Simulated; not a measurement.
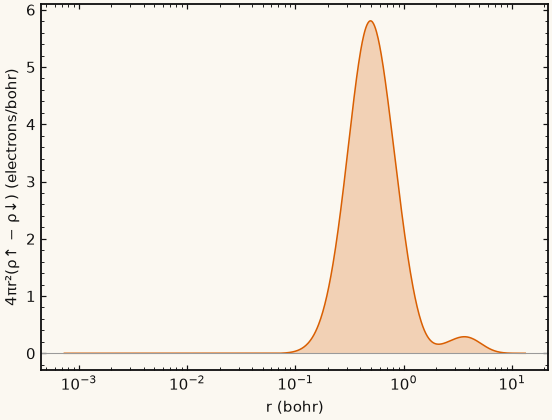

System: the Er³⁺ ion, configuration [Xe] 4f10 5f1 (high spin). Method: scalar-relativistic Kohn-Sham, XLYP, spin-polarised, spherical densities, finite nucleus; computed with the in-house radial solver.

The plot shows the radial spin density.

What does the plot show?

The curve integrates to 5 unpaired electrons, held by 4f (+4) and 5f (+1). Its largest value, 5.81 electrons/bohr, lies near r = 0.49 bohr. Regions of the opposite sign are negligible.

The run behind this took 0.28 s on one thread (processor not recorded).
